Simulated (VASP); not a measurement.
KAlH$_{4}$: molecular dynamics (part 1 of 5)

- system: KAlH$_{4}$ (slab, 12 atoms in the cell)
- method: Kohn-Sham DFT of a periodic cell, LDA, VASP PAW LDA potentials, recommended, no spin polarisation (VASP 6.6.1)

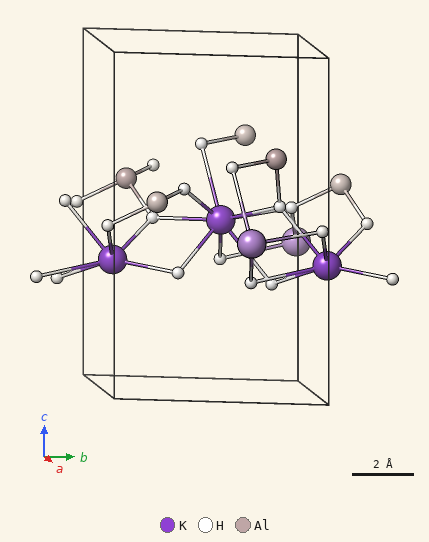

**Figure 1.** The starting structure (ball-and-stick view of the cell of the calculation, with the vacuum cut short, seen slightly off an axis; neighbours outside the cell are drawn fainter).

## INCAR
```
SYSTEM = KAlH4
PREC = Accurate ; ENCUT = 520
EDIFF = 1E-5 ; ISMEAR = 0
SIGMA = 0.1 ; LREAL = .FALSE.
LASPH = .TRUE. ; NELM = 100
ALGO = Fast ; ISIF = 2
LWAVE = .FALSE. ; LCHARG = .FALSE.
GGA = CA ; IBRION = 0
NSW = 30 ; POTIM = 0.25
TEBEG = 600.0 ; TEEND = 600.0
ISYM = 0 ; NELMIN = 4
RANDOM_SEED = 437458 0 0 ; MDALGO = 3
LANGEVIN_GAMMA = 10 10 10
```

## KPOINTS
```
Automatic mesh
0
Gamma
  3 2 1
  0.5 0.5 0
```

## POSCAR
```
KAlH4
1.0
   -5.2944690000      0.0000000000      0.0000000000
   -2.6774810000      6.6553560000      0.0000000000
    0.0000000000      0.0000000000    -14.5213240000
K H Al
2 8 2
Direct
    0.7271830000      0.0309560000      0.7406380000
    0.5053590000      0.5674540000      0.8267400000
    0.1602180000      0.9465580000      0.8411200000
    0.8537500000      0.3177780000      0.7209600000
    0.4426420000      0.8134670000      0.6798930000
    0.2401520000      0.5150840000      0.9854400000
    0.0334210000      0.6320500000      0.7126110000
    0.3766440000      0.2677900000      0.8207730000
    0.7390830000      0.8088910000      0.8730630000
    0.7774060000      0.3577350000      0.9092150000
    0.1234510000      0.1817920000      0.8956440000
    0.9157930000      0.7660910000      0.9908180000
```

Launched with:
```bash
cat potpaw_LDA.64/K_sv/POTCAR potpaw_LDA.64/H/POTCAR potpaw_LDA.64/Al/POTCAR > POTCAR
mpirun -np 1 vasp_std > vasp.out
```

## OSZICAR
```
N       E                     dE             d eps       ncg     rms          rms(c)
DAV:   1     0.158972264354E+03    0.15897E+03   -0.11260E+04   154   0.989E+02
DAV:   2    -0.123271155989E+02   -0.17130E+03   -0.16312E+03   159   0.234E+02
DAV:   3    -0.315531440602E+02   -0.19226E+02   -0.19013E+02   180   0.742E+01
DAV:   4    -0.345478188164E+02   -0.29947E+01   -0.29923E+01   276   0.187E+01
DAV:   5    -0.345743394102E+02   -0.26521E-01   -0.26520E-01   188   0.249E+00    0.127E+01
RMM:   6    -0.313088637794E+02    0.32655E+01   -0.43937E+00   138   0.585E+00    0.766E+00
RMM:   7    -0.299668741050E+02    0.13420E+01   -0.96024E-01   141   0.375E+00    0.393E+00
RMM:   8    -0.298675054813E+02    0.99369E-01   -0.68462E-01   153   0.293E+00    0.266E+00
RMM:   9    -0.297920491932E+02    0.75456E-01   -0.21302E-01   174   0.172E+00    0.107E+00
RMM:  10    -0.297861617774E+02    0.58874E-02   -0.51412E-02   198   0.859E-01    0.883E-01
RMM:  11    -0.297765501643E+02    0.96116E-02   -0.22258E-02   182   0.637E-01    0.332E-01
RMM:  12    -0.297755246734E+02    0.10255E-02   -0.10827E-02   214   0.415E-01    0.149E-01
RMM:  13    -0.297759061861E+02   -0.38151E-03   -0.65457E-03   215   0.297E-01    0.157E-01
RMM:  14    -0.297769605089E+02   -0.10543E-02   -0.45581E-03   204   0.262E-01    0.895E-02
RMM:  15    -0.297777294917E+02   -0.76898E-03   -0.25079E-03   211   0.189E-01    0.506E-02
RMM:  16    -0.297789014905E+02   -0.11720E-02   -0.16599E-03   206   0.157E-01    0.386E-02
RMM:  17    -0.297794180497E+02   -0.51656E-03   -0.11241E-03   208   0.120E-01    0.220E-02
RMM:  18    -0.297800385749E+02   -0.62053E-03   -0.56333E-04   200   0.923E-02    0.150E-02
RMM:  19    -0.297804430716E+02   -0.40450E-03   -0.37749E-04   185   0.733E-02    0.935E-03
RMM:  20    -0.297805358737E+02   -0.92802E-04   -0.23813E-04   174   0.570E-02    0.506E-03
RMM:  21    -0.297805646044E+02   -0.28731E-04   -0.14623E-04   161   0.440E-02    0.456E-03
RMM:  22    -0.297805747576E+02   -0.10153E-04   -0.83838E-05   140   0.343E-02    0.495E-03
RMM:  23    -0.297805797052E+02   -0.49476E-05   -0.49642E-05   130   0.276E-02
      1 T=   606. E= -.28840992E+02 F= -.29780580E+02 E0= -.29767830E+02  EK= 0.93959E+00 SP= 0.00E+00 SK= 0.00E+00
       N       E                     dE             d eps       ncg     rms          rms(c)
DAV:   1    -0.298084688350E+02   -0.27894E-01   -0.23829E-01   173   0.253E+00    0.100E-01
RMM:   2    -0.298085438345E+02   -0.74999E-04   -0.18063E-03   149   0.237E-01    0.881E-02
RMM:   3    -0.298084907367E+02    0.53098E-04   -0.42423E-04   163   0.940E-02    0.503E-02
RMM:   4    -0.298084488346E+02    0.41902E-04   -0.11581E-04   147   0.456E-02    0.115E-02
RMM:   5    -0.298084512159E+02   -0.23813E-05   -0.59253E-05   151   0.293E-02
      2 T=   634. E= -.28825504E+02 F= -.29808451E+02 E0= -.29795684E+02  EK= 0.98295E+00 SP= 0.00E+00 SK= 0.00E+00
       N       E                     dE             d eps       ncg     rms          rms(c)
DAV:   1    -0.298449967134E+02   -0.36548E-01   -0.35624E-03   152   0.476E-01    0.120E-02
RMM:   2    -0.298450506690E+02   -0.53956E-04   -0.54742E-04   152   0.135E-01    0.122E-02
RMM:   3    -0.298450680105E+02   -0.17342E-04   -0.17100E-04   164   0.631E-02    0.965E-03
RMM:   4    -0.298450738565E+02   -0.58459E-05   -0.59138E-05   138   0.292E-02
      3 T=   658. E= -.28825164E+02 F= -.29845074E+02 E0= -.29832350E+02  EK= 0.10199E+01 SP= 0.00E+00 SK= 0.00E+00
       N       E                     dE             d eps       ncg     rms          rms(c)
DAV:   1    -0.298896153901E+02   -0.44547E-01   -0.19752E-03   145   0.428E-01    0.169E-02
RMM:   2    -0.298896613884E+02   -0.45998E-04   -0.46908E-04   147   0.127E-01    0.167E-02
RMM:   3    -0.298896686515E+02   -0.72631E-05   -0.92360E-05   164   0.507E-02    0.982E-03
RMM:   4    -0.298896697472E+02   -0.10957E-05   -0.14758E-05   114   0.216E-02
      4 T=   682. E= -.28831710E+02 F= -.29889670E+02 E0= -.29876991E+02  EK= 0.10580E+01 SP= 0.00E+00 SK= 0.00E+00
       N       E                     dE             d eps       ncg     rms          rms(c)
DAV:   1    -0.299416980899E+02   -0.52029E-01   -0.12750E-03   152   0.412E-01    0.132E-02
RMM:   2    -0.299417420627E+02   -0.43973E-04   -0.43400E-04   140   0.121E-01    0.132E-02
RMM:   3    -0.299417485567E+02   -0.64939E-05   -0.84380E-05   158   0.484E-02    0.769E-03
RMM:   4    -0.299417492919E+02   -0.73525E-06   -0.10741E-05   101   0.189E-02
      5 T=   725. E= -.28817178E+02 F= -.29941749E+02 E0= -.29929137E+02  EK= 0.11246E+01 SP= 0.00E+00 SK= 0.00E+00
       N       E                     dE             d eps       ncg     rms          rms(c)
DAV:   1    -0.300015872126E+02   -0.59839E-01   -0.28064E-03   138   0.487E-01    0.155E-02
RMM:   2    -0.300016440766E+02   -0.56864E-04   -0.57293E-04   135   0.129E-01    0.119E-02
RMM:   3    -0.300016517327E+02   -0.76561E-05   -0.85332E-05   149   0.500E-02    0.830E-03
RMM:   4    -0.300016529260E+02   -0.11933E-05   -0.86715E-06    99   0.199E-02
      6 T=   776. E= -.28798047E+02 F= -.30001653E+02 E0= -.29989145E+02  EK= 0.12036E+01 SP= 0.00E+00 SK= 0.00E+00
       N       E                     dE             d eps       ncg     rms          rms(c)
DAV:   1    -0.300713749743E+02   -0.69723E-01   -0.16998E-03   159   0.467E-01    0.160E-02
RMM:   2    -0.300714311041E+02   -0.56130E-04   -0.52188E-04   135   0.127E-01    0.186E-02
RMM:   3    -0.300714344294E+02   -0.33253E-05   -0.75138E-05   153   0.471E-02    0.750E-03
RMM:   4    -0.300714361807E+02   -0.17514E-05   -0.52896E-06    90   0.173E-02
      7 T=   823. E= -.28794176E+02 F= -.30071436E+02 E0= -.30059105E+02  EK= 0.12773E+01 SP= 0.00E+00 SK= 0.00E+00
       N       E                     dE             d eps       ncg     rms          rms(c)
DAV:   1    -0.301504684051E+02   -0.79034E-01   -0.17653E-03   159   0.468E-01    0.134E-02
RMM:   2    -0.301505213062E+02   -0.52901E-04   -0.51193E-04   136   0.128E-01    0.159E-02
RMM:   3    -0.301505276153E+02   -0.63092E-05   -0.88792E-05   158   0.509E-02    0.920E-03
RMM:   4    -0.301505291669E+02   -0.15516E-05   -0.12315E-05   103   0.192E-02
      8 T=   884. E= -.28778668E+02 F= -.30150529E+02 E0= -.30138428E+02  EK= 0.13719E+01 SP= 0.00E+00 SK= 0.00E+00
       N       E                     dE             d eps       ncg     rms          rms(c)
DAV:   1    -0.302368412663E+02   -0.86314E-01   -0.14505E-03   180   0.480E-01    0.151E-02
RMM:   2    -0.302368898203E+02   -0.48554E-04   -0.49150E-04   136   0.133E-01    0.124E-02
RMM:   3    -0.302368968032E+02   -0.69829E-05   -0.80157E-05   156   0.499E-02    0.764E-03
RMM:   4    -0.302368977387E+02   -0.93542E-06   -0.57228E-06    94   0.183E-02
      9 T=   946. E= -.28768769E+02 F= -.30236898E+02 E0= -.30225077E+02  EK= 0.14681E+01 SP= 0.00E+00 SK= 0.00E+00
       N       E                     dE             d eps       ncg     rms          rms(c)
DAV:   1    -0.303278660231E+02   -0.90969E-01   -0.30325E-03   173   0.557E-01    0.152E-02
RMM:   2    -0.303279256688E+02   -0.59646E-04   -0.59861E-04   132   0.142E-01    0.130E-02
RMM:   3    -0.303279337128E+02   -0.80440E-05   -0.90672E-05   149   0.530E-02    0.828E-03
RMM:   4    -0.303279355314E+02   -0.18185E-05   -0.13812E-05   103   0.205E-02
     10 T=   979. E= -.28810079E+02 F= -.30327936E+02 E0= -.30316448E+02  EK= 0.15179E+01 SP= 0.00E+00 SK= 0.00E+00
       N       E                     dE             d eps       ncg     rms          rms(c)
DAV:   1    -0.304213750424E+02   -0.93441E-01   -0.19415E-03   180   0.529E-01    0.168E-02
RMM:   2    -0.304214446909E+02   -0.69649E-04   -0.70686E-04   132   0.150E-01    0.137E-02
RMM:   3    -0.304214510591E+02   -0.63682E-05   -0.83345E-05   148   0.537E-02    0.910E-03
RMM:   4    -0.304214528311E+02   -0.17720E-05   -0.15392E-05    93   0.212E-02
     11 T=  1031. E= -.28822937E+02 F= -.30421453E+02 E0= -.30410333E+02  EK= 0.15985E+01 SP= 0.00E+00 SK= 0.00E+00
       N       E                     dE             d eps       ncg     rms          rms(c)
DAV:   1    -0.305190071753E+02   -0.97556E-01   -0.17662E-03   180   0.537E-01    0.144E-02
RMM:   2    -0.305190762229E+02   -0.69048E-04   -0.70132E-04   132   0.165E-01    0.111E-02
RMM:   3    -0.305190821923E+02   -0.59694E-05   -0.73148E-05   138   0.542E-02    0.876E-03
RMM:   4    -0.305190840195E+02   -0.18272E-05   -0.17615E-05    96   0.245E-02
     12 T=  1102. E= -.28809362E+02 F= -.30519084E+02 E0= -.30508365E+02  EK= 0.17097E+01 SP= 0.00E+00 SK= 0.00E+00
       N       E                     dE             d eps       ncg     rms          rms(c)
DAV:   1    -0.306175504717E+02   -0.98468E-01   -0.25808E-03   188   0.595E-01    0.162E-02
RMM:   2    -0.306176318648E+02   -0.81393E-04   -0.81480E-04   132   0.169E-01    0.138E-02
RMM:   3    -0.306176412918E+02   -0.94271E-05   -0.10206E-04   144   0.578E-02    0.136E-02
RMM:   4    -0.306176427790E+02   -0.14872E-05   -0.15807E-05   101   0.225E-02
     13 T=  1181. E= -.28786219E+02 F= -.30617643E+02 E0= -.30607365E+02  EK= 0.18314E+01 SP= 0.00E+00 SK= 0.00E+00
       N       E                     dE             d eps       ncg     rms          rms(c)
DAV:   1    -0.307184482751E+02   -0.10081E+00   -0.25875E-03   180   0.611E-01    0.175E-02
RMM:   2    -0.307185347315E+02   -0.86456E-04   -0.86472E-04   132   0.178E-01    0.147E-02
RMM:   3    -0.307185436785E+02   -0.89470E-05   -0.98689E-05   144   0.603E-02    0.132E-02
RMM:   4    -0.307185459821E+02   -0.23037E-05   -0.21415E-05    98   0.252E-02
     14 T=  1270. E= -.28749131E+02 F= -.30718546E+02 E0= -.30708749E+02  EK= 0.19694E+01 SP= 0.00E+00 SK= 0.00E+00
       N       E                     dE             d eps       ncg     rms          rms(c)
DAV:   1    -0.308177704150E+02   -0.99227E-01   -0.24734E-03   166   0.608E-01    0.185E-02
RMM:   2    -0.308178528555E+02   -0.82441E-04   -0.82471E-04   129   0.165E-01    0.153E-02
RMM:   3    -0.308178635172E+02   -0.10662E-04   -0.11804E-04   148   0.605E-02    0.948E-03
RMM:   4    -0.308178656881E+02   -0.21710E-05   -0.22459E-05   105   0.239E-02
     15 T=  1343. E= -.28735117E+02 F= -.30817866E+02 E0= -.30808557E+02  EK= 0.20827E+01 SP= 0.00E+00 SK= 0.00E+00
       N       E                     dE             d eps       ncg     rms          rms(c)
DAV:   1    -0.309121165172E+02   -0.94253E-01   -0.41214E-03   166   0.728E-01    0.192E-02
RMM:   2    -0.309122240504E+02   -0.10753E-03   -0.10960E-03   134   0.200E-01    0.128E-02
RMM:   3    -0.309122376008E+02   -0.13550E-04   -0.14077E-04   148   0.681E-02    0.107E-02
RMM:   4    -0.309122406916E+02   -0.30908E-05   -0.32748E-05   117   0.270E-02
     16 T=  1409. E= -.28726269E+02 F= -.30912241E+02 E0= -.30903461E+02  EK= 0.21860E+01 SP= 0.00E+00 SK= 0.00E+00
       N       E                     dE             d eps       ncg     rms          rms(c)
DAV:   1    -0.309999885626E+02   -0.87751E-01   -0.26464E-03   166   0.650E-01    0.200E-02
RMM:   2    -0.310000724904E+02   -0.83928E-04   -0.84978E-04   132   0.175E-01    0.166E-02
RMM:   3    -0.310000815544E+02   -0.90640E-05   -0.11130E-04   139   0.610E-02    0.145E-02
RMM:   4    -0.310000836391E+02   -0.20847E-05   -0.27273E-05   108   0.257E-02
     17 T=  1481. E= -.28703318E+02 F= -.31000084E+02 E0= -.30991813E+02  EK= 0.22968E+01 SP= 0.00E+00 SK= 0.00E+00
       N       E                     dE             d eps       ncg     rms          rms(c)
DAV:   1    -0.310794786008E+02   -0.79397E-01   -0.30331E-03   152   0.704E-01    0.227E-02
RMM:   2    -0.310795720624E+02   -0.93462E-04   -0.96567E-04   132   0.191E-01    0.170E-02
RMM:   3    -0.310795820424E+02   -0.99800E-05   -0.11255E-04   139   0.630E-02    0.154E-02
RMM:   4    -0.310795844843E+02   -0.24419E-05   -0.26641E-05   108   0.251E-02
     18 T=  1529. E= -.28708151E+02 F= -.31079584E+02 E0= -.31071853E+02  EK= 0.23714E+01 SP= 0.00E+00 SK= 0.00E+00
       N       E                     dE             d eps       ncg     rms          rms(c)
DAV:   1    -0.311479243081E+02   -0.68342E-01   -0.19348E-03   166   0.634E-01    0.272E-02
RMM:   2    -0.311480114279E+02   -0.87120E-04   -0.85090E-04   132   0.175E-01    0.236E-02
RMM:   3    -0.311480120917E+02   -0.66380E-06   -0.94353E-05   137   0.570E-02    0.983E-03
RMM:   4    -0.311480131967E+02   -0.11049E-05   -0.19506E-05    98   0.227E-02
     19 T=  1541. E= -.28757380E+02 F= -.31148013E+02 E0= -.31140831E+02  EK= 0.23906E+01 SP= 0.00E+00 SK= 0.00E+00
       N       E                     dE             d eps       ncg     rms          rms(c)
DAV:   1    -0.312042590877E+02   -0.56247E-01   -0.29747E-03   166   0.683E-01    0.196E-02
RMM:   2    -0.312043548855E+02   -0.95798E-04   -0.95005E-04   132   0.188E-01    0.169E-02
RMM:   3    -0.312043610293E+02   -0.61437E-05   -0.10937E-04   135   0.625E-02    0.108E-02
RMM:   4    -0.312043631707E+02   -0.21414E-05   -0.28281E-05   106   0.260E-02
     20 T=  1544. E= -.28808822E+02 F= -.31204363E+02 E0= -.31197730E+02  EK= 0.23955E+01 SP= 0.00E+00 SK= 0.00E+00
       N       E                     dE             d eps       ncg     rms          rms(c)
DAV:   1    -0.312471253403E+02   -0.42764E-01   -0.16574E-03   180   0.593E-01    0.218E-02
RMM:   2    -0.312471951403E+02   -0.69800E-04   -0.73804E-04   132   0.170E-01    0.150E-02
RMM:   3    -0.312472008571E+02   -0.57168E-05   -0.77630E-05   135   0.581E-02    0.117E-02
RMM:   4    -0.312472020491E+02   -0.11920E-05   -0.19119E-05    96   0.242E-02
     21 T=  1538. E= -.28860924E+02 F= -.31247202E+02 E0= -.31241087E+02  EK= 0.23863E+01 SP= 0.00E+00 SK= 0.00E+00
       N       E                     dE             d eps       ncg     rms          rms(c)
DAV:   1    -0.312773069836E+02   -0.30106E-01   -0.30327E-03   152   0.678E-01    0.203E-02
RMM:   2    -0.312774087093E+02   -0.10173E-03   -0.10284E-03   132   0.186E-01    0.193E-02
RMM:   3    -0.312774145368E+02   -0.58275E-05   -0.11488E-04   136   0.643E-02    0.110E-02
RMM:   4    -0.312774174485E+02   -0.29117E-05   -0.35684E-05   104   0.285E-02
     22 T=  1513. E= -.28930478E+02 F= -.31277417E+02 E0= -.31271822E+02  EK= 0.23469E+01 SP= 0.00E+00 SK= 0.00E+00
       N       E                     dE             d eps       ncg     rms          rms(c)
DAV:   1    -0.312933650718E+02   -0.15951E-01   -0.19551E-03   180   0.615E-01    0.248E-02
RMM:   2    -0.312934389243E+02   -0.73852E-04   -0.76274E-04   131   0.164E-01    0.223E-02
RMM:   3    -0.312934434335E+02   -0.45092E-05   -0.10769E-04   141   0.585E-02    0.150E-02
RMM:   4    -0.312934442661E+02   -0.83257E-06   -0.21847E-05    94   0.232E-02
     23 T=  1480. E= -.28997318E+02 F= -.31293444E+02 E0= -.31288326E+02  EK= 0.22961E+01 SP= 0.00E+00 SK= 0.00E+00
       N       E                     dE             d eps       ncg     rms          rms(c)
DAV:   1    -0.312946872860E+02   -0.12439E-02   -0.55448E-03   138   0.795E-01    0.253E-02
RMM:   2    -0.312947930863E+02   -0.10580E-03   -0.10719E-03   133   0.193E-01    0.195E-02
RMM:   3    -0.312948045130E+02   -0.11427E-04   -0.14256E-04   146   0.668E-02    0.158E-02
RMM:   4    -0.312948069972E+02   -0.24842E-05   -0.33819E-05   116   0.269E-02
```

Cost: the LDA dynamics run behind this (12 atoms in its input) took 5.4 min (wall time) on one MPI rank of Intel Xeon 6975P-C (Granite Rapids). The host was shared, so the time is rough.
